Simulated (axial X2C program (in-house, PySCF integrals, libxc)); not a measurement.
Run report: DbP⁺, relativistic diatomic calculation

System: DbP⁺, single determinant with Ω = 1/2. The distance is the PBE0 minimum at charge 1.
Method: expectation values, HF and Kohn-Sham, two-component X2C with atomic mean-field Coulomb and Gaunt terms, Db dyall-cv3z, P dyall-v3z (cores contracted) (axial X2C program (in-house, PySCF integrals, libxc)).

### Summary

| quantity | value |
| --- | --- |
| outcome | converged; the levels of theory disagree widely |
| hardware | 1 thread of Arm Neoverse N1, 98 GiB of memory available, shared host |
| wall time | 24 s |
| peak memory | 0.52 GiB |

### Input file
```
{"zs": [105, 15], "q": 1, "bas": ["dyall-cv3z", "dyall-v3z"], "r0": 2.38, "levels": ["PBE0", "HF", "LDA", "TPSSh", "BHandHLYP"], "nst": 3}
```

The line is the task of a batch: nuclear charges, charge, bases, the levels to run, a first guess of the distance and further settings. This report covers the levels named above. The log is that of the reference distance, started from orbitals converged before.

Launched within a batch (the task file carries these settings):
```bash
python <driver script> task.json out
```

### Output
```
two-component X2C + atomic mean field  PBE0
basis functions 268  fitting functions 1246  grid points 5081
iter        total energy     max residual
   1     -39984.950546633     1.49e-05
   2     -39984.950546662     1.94e-05
   3     -39984.950546670     1.52e-05
   4     -39984.950546697     1.43e-05
   5     -39984.950546718     5.05e-06
   6     -39984.950546728     3.06e-06
   7     -39984.950546730     2.43e-06
   8     -39984.950546731     7.71e-07
converged
one-electron -54663.09267712  Coulomb 14999.68105847  exact exchange -160.23432097  xc functional -493.46332108  nuclear repulsion 381.44352732  atomic mean-field constant -49.28481334
```

### Expectation values by level of theory

```tsv
quantity	PBE0	HF	LDA	TPSSh	BHandHLYP
effective field for an electron dipole moment (GV/cm)	−71.1	309	−77.1	−82.1	−51.1
field gradient at the first nucleus (a.u.)	−11.0	−10.7	−12.3	−11.7	−10.4
field gradient at the second nucleus (a.u.)	−0.740	−0.845	−0.606	−0.713	−0.930
A∥/gI, first nucleus (MHz)	14500	−612	12800	16700	10600
A∥/gI, second nucleus (MHz)	245	566	263	212	339
```

Each column comes from one determinant, in a basis with contracted cores. The levels disagree widely: the effective field runs from −82.1 to 309 GV/cm, A∥/gI at the first nucleus runs from −612 to 16700 MHz and A∥/gI at the second nucleus runs from 212 to 566 MHz. They may not all have settled in the same state, and these values aren't reliable properties of the molecule.

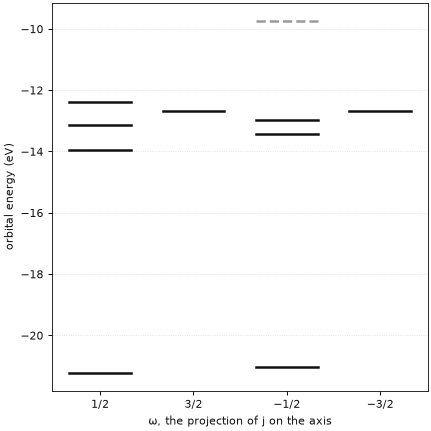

Fig. 1: Orbital energies (PBE0) near the frontier at 2.19 Å, filled (solid) and empty (dashed). The highest filled spinor (1/2; 49 % Db d, 28 % P p) lies at −12.39 eV, the lowest empty one (−1/2; 47 % Db d, 26 % Db s) at −9.73 eV.
